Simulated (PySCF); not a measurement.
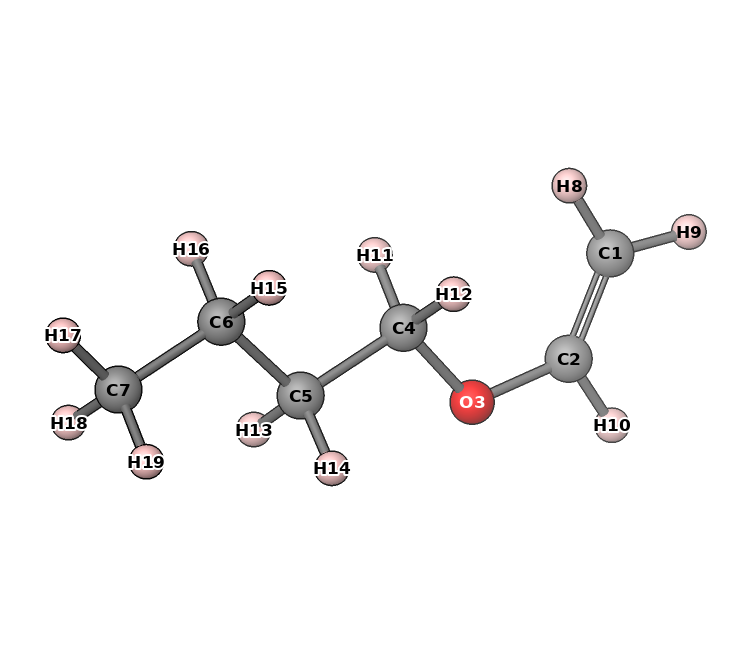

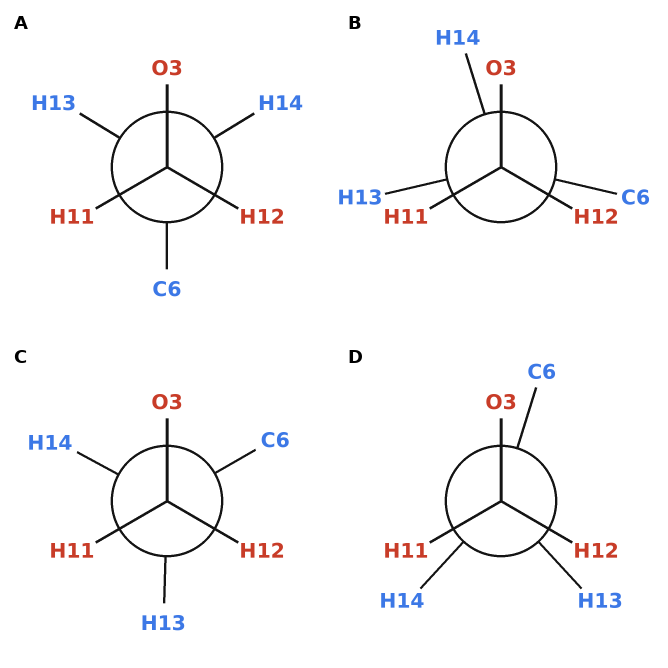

Depth is shown by fading: the farther an atom, the more it takes the colour of the background. Bonds that would overlap in a projection are set slightly apart. The computed structure is the end point of a GFN2-xTB optimisation. No frequency run is at hand to confirm it as a minimum.

### Which Newman projection shows the view along C4–C5, with C4 in front?

A. The torsion angle O3–C4–C5–C6 is 180°, antiperiplanar (anti).

Cost: the TDDFT B3LYP/def2-SVPD run behind this (19 atoms in its input) took 46 s on one thread (processor not recorded).
